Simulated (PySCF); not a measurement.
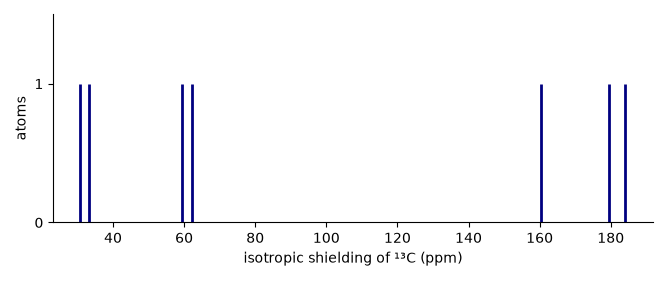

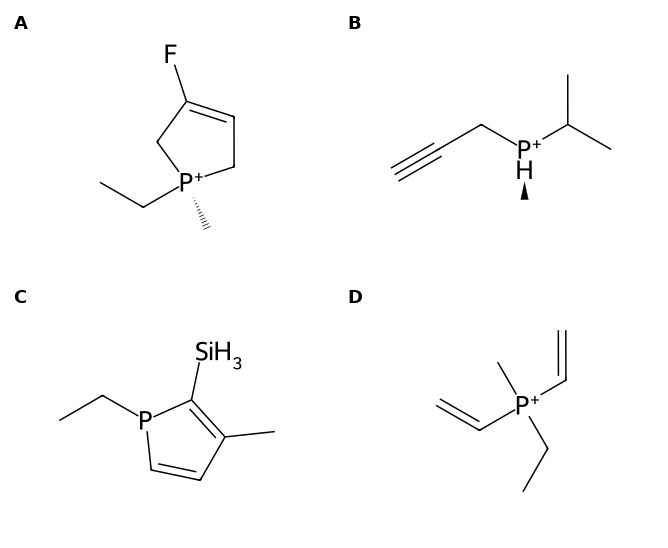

The sticks are computed shieldings of one of the molecules, for one fixed geometry (GFN2-xTB) with near-equal lines merged to their mean. Low shielding means a high chemical shift. Method: GIAO PBE0/pcSseg-1 NMR shielding, non-relativistic, gas phase (PySCF 2.14.0).

### Which molecule gives this pattern?

D, `C=C[P+](C)(C=C)CC`. Its 7 C atoms give lines at 30.8, 33.4, 59.3, 62.1, 160.4, 179.4, 184.1 ppm.

The geometry is semi-empirical. Around P, Si such bond lengths and angles can be off by a tenth of an ångström or more and by several degrees, and values that hang on the shape move with them.

Cost: 4 timed runs behind this (PBE0/pcSseg-1 NMR shielding; inputs of 22 atoms) took 2.1 to 2.7 min of wall time each, on one thread (processor not recorded).
